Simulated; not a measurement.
This input was run:

```
crystal:
  lattice:
    - [6.8853240427, 0.0, 0.6411490753]
    - [0.0, 4.2773226904, 0.0]
    - [-1.0285464382, 0.0, 7.3598064145]
  atoms:
    - { symbol: Na, position: [0.0, 0.0, 0.0] }
    - { symbol: Sc, position: [0.5, 0.5, 0.5] }
    - { symbol: I, position: [0.7365209194, 0.0, 0.3558426458] }
    - { symbol: I, position: [0.2652555449, 0.5, 0.176893341] }
    - { symbol: I, position: [0.2634790806, 0.0, 0.6441573542] }
    - { symbol: I, position: [0.7347444551, 0.5, 0.823106659] }
kpoints:
  mp_grid: { grid: [4, 6, 4] }
  band_path:
    path:
      - [0.0, 0.0, 0.0]
      - [0.0, 0.5, 0.0]
      - [0.0, 0.5, 0.5]
      - [0.0, 0.0, 0.5]
      - [-0.5, 0.0, 0.5]
      - [-0.5, 0.5, 0.5]
      - [-0.5, 0.5, 0.0]
      - [-0.5, 0.0, 0.0]
    npoints: 1
hamiltonian:
  xc: r2scan
  dispersion: rvv10
scf:
  occupations: { method: fermi_dirac, width: 0.03 }
  n_extra_bands: 5
output:
  forces: true
  stress: true
  eigenvalues: true
  write_density: true
  write_potential: true
  elf: true
  volumetric_format: npy
```

Launched with:
```bash
dft run input.yaml --threads 2 --pin off --max-ram 20275MiB --backend cpu --events-out ev --progress --plain --runs-dir out
```

What does the calculation give for the electronic structure?

There is a gap; over the k points computed it is 1.98 eV (direct among those points). The upper group of valence states starts about 3.7 eV under the valence-band top (which lies at −1.0 eV on this axis), with a gap beneath it; it holds about 24 electrons a cell.

Spin-orbit coupling is left out, which matters for I.

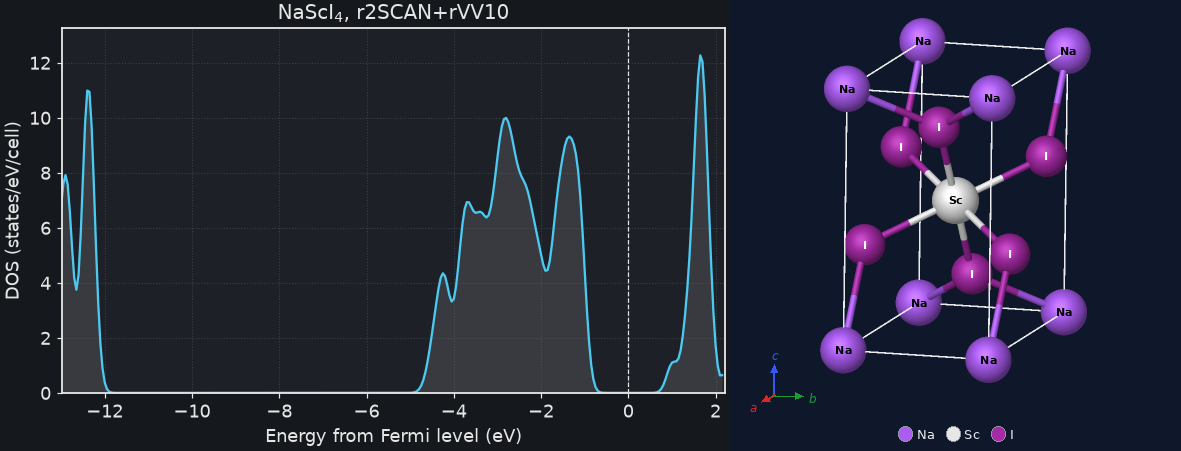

Density of states, beside the structure. Energies are counted from the Fermi level. The curve is built from the levels of the k mesh with Gaussians 0.3 eV wide, which also blur the band edges.

Cost: the r2SCAN+rVV10 single point behind this (6 atoms in its input) took 37 s of wall time on 2 threads of AMD EPYC 7R13 (Zen 3), with a peak memory of 1.5 GiB. The host was shared, so the time is rough. The program was a development build.
